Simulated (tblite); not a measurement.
## Run report: GaBr₃, frequency calculation

GaBr₃ (gallium tribromide), SMILES [Br][Ga]([Br])[Br], computed with GFN2-xTB harmonic vibrations, gas phase (tblite 0.8.0).

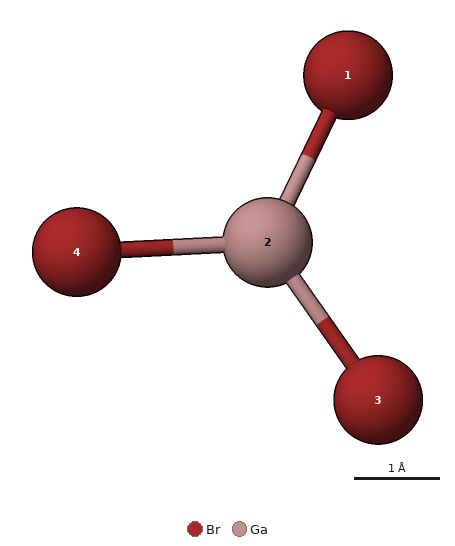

The structure (ball-and-stick view, seen at a tilt; atoms are numbered from 1 in the order of the input). Sticks mark near contacts. Bond lengths as drawn: Br–Ga 2.29 Å.

### Input
```
{"job": {"kind": "ir", "xc": "GFN2-xTB", "basis": "xTB"}, "charge": 0, "multiplicity": 1}
Br    -0.947207     2.087779    -0.007959
Ga     0.004534     0.000885    -0.009883
Br     2.288208    -0.210862    -0.003526
Br    -1.325067    -1.868257    -0.024340
```

The first line tells a small driver script what to run in tblite; the rest is the geometry in Å.

Run on 1 CPU thread, shared host.

Command:
```bash
OMP_NUM_THREADS=1 python <driver script> task.json out
```

### Output
```
mode    cm-1     km/mol
  1      68.3     13.05
  2      68.5     13.03
  3      88.9     20.94
  4     195.2      0.00
  5     320.3     26.15
  6     320.5     26.16
ZPE 6.350  H(298)-E 26.003  G(298)-E -81.077 kJ/mol  S 359.15 J/(mol K)
```

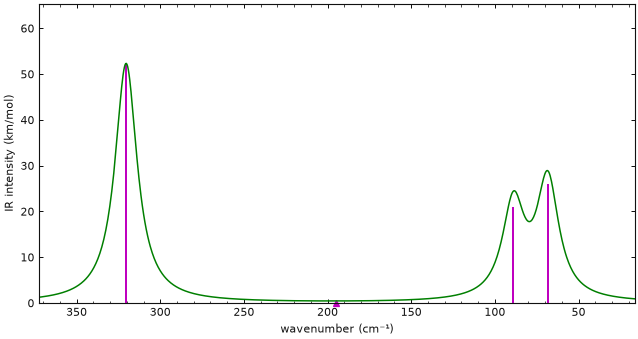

Harmonic infrared spectrum, unscaled: sticks (degenerate modes added up, dark ones marked on the axis) with a Lorentzian envelope of 16 cm⁻¹ full width, scaled to the tallest stick. 6 modes from 68 to 320 cm⁻¹, none imaginary. The strongest line is at 320 cm⁻¹ (52 km/mol). All modes, in cm⁻¹ (km/mol): 68 (13.1), 68 (13.0), 89 (21), 195 (0.0), 320 (26), 320 (26).

### Results in brief

```json
{"quantity": "outcome", "value": "converged"}
{"quantity": "total energy", "value": "−370.9589 eV"}
{"quantity": "zero-point energy", "value": "1.5180 kcal/mol"}
{"quantity": "peak memory", "value": "0.19 GiB"}
```

The GFN2-xTB harmonic vibrations run behind this (4 atoms in its input) took 0.13 s of wall time on one thread of Arm Neoverse V1. The machine was shared, so the time is rough.
